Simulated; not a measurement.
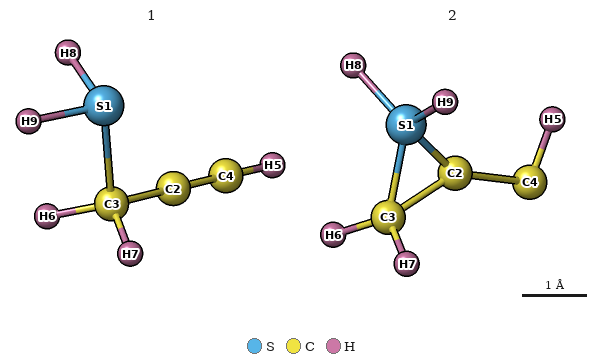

Two geometries of C$_{3}$H$_{5}$S (charge +1), drawn at one scale. One is the start of a relaxation, the other its converged end. The picture is a ball-and-stick view, seen from a free direction.

Theory: RKS PBE-D4/def2-SVP. Settings: force threshold 0.03 eV/Å; at most 250 steps.

**Which geometry has the lower energy?**

Structure 1 is the relaxed one. The energy falls by 211.4 kcal/mol in 20 accepted moves (23 points after the start). Largest force component: 17 eV/Å at the start, 0.028 eV/Å at the end. The line search rejected the trial steps at points 7, 11, 20 of the run, counted from 0. H9 moves most after the best rigid fit: 1.88 Å. By element the largest moves are H 1.88 Å, S 0.86 Å, C 0.55 Å. Some distances before and after: S1–C2 1.445 → 2.736 Å, S1–C3 1.518 → 1.917 Å, C2–C4 1.611 → 1.222 Å, C4–H5 1.060 → 1.086 Å. Bonds break: S1–C2 (1.44 → 2.74 Å). Bond angles that change, for instance: C2–C4–H5 98.3° → 179.2°, S1–C3–C2 58.3° → 108.5°, C3–C2–C4 144.7° → 179.7°.

Timing: the run behind this (9 atoms in its input) took 15 s (wall time) on 2 threads of Intel Xeon 6975P-C. Command: `dft run in.yaml --threads 2 --pin off --events-out ev --progress --plain --max-ram 4352MiB`. The host was shared, and the program was a development build.
